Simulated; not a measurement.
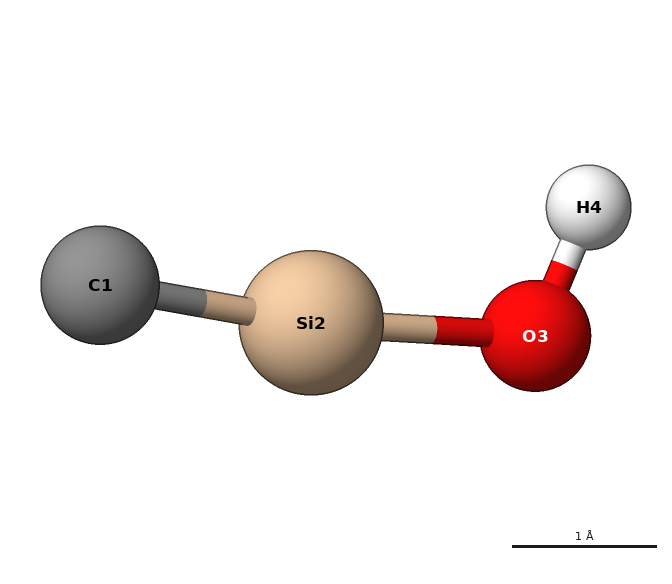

The view is orthographic, and the bar gives the scale. The species has charge −1 and is a spin singlet. The geometry was computed by an optimisation with PBE-D4/def2-SVPD. No frequency run is at hand to confirm it as a minimum.

Give an XYZ file in the frame of the picture: x to the right, y up, z towards the viewer, origin at the mean of the atomic positions.

```xyz
4
CHOSi
C   -1.98   0.02   1.04
Si  -0.51  -0.24   0.23
O    1.06  -0.34  -0.60
H    1.43   0.56  -0.67
```

Timing: the calculation behind this (4 atoms in its input) took 7.5 s on 2 threads of Arm Neoverse V2. The host was shared, and the program was a development build.
